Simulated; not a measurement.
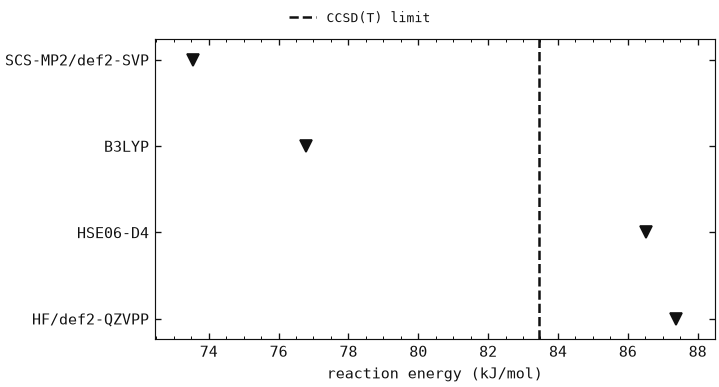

Electronic reaction energy of SnH₂BrCl ([Cl][SnH2][Br]) + H₂O (O) → SnH₃OCl ([OH][SnH2][Cl]) + HBr (Br) (SMILES in brackets) at several levels (functionals in def2-TZVPP unless a basis is named), isolated molecules at PBE0-D4 triple-zeta geometries, minima by their frequencies, no zero-point or thermal terms. The line is frozen-core CCSD(T) at the basis limit (MP2 extrapolated from triple and quadruple zeta, plus CCSD(T) less MP2 in a smaller set). No dispersion term is added to B3LYP. The distance of SCS-MP2/def2-SVP to the limit includes basis error. Core potentials past Kr. The limit lies 8.2 kJ/mol from CCSD(T)/def2-TZVPP, so the line itself is uncertain by a part of that.

What range do the values span, the line included?

From 73.6 kJ/mol (SCS-MP2/def2-SVP) to 87.4 kJ/mol (HF/def2-QZVPP).

Give the values.

```csv
level,kJ/mol,less CCSD(T) limit
SCS-MP2/def2-SVP,73.6,−9.9
B3LYP,76.8,−6.7
HSE06-D4,86.5,3.1
HF/def2-QZVPP,87.4,3.9
CCSD(T) limit,83.5,0.0
```

Caveats: no scalar relativity up to krypton; outer-core shells are correlated without core-valence functions, which makes the correlated values less sure; spin-orbit coupling is left out, and with Sn it can shift these values.
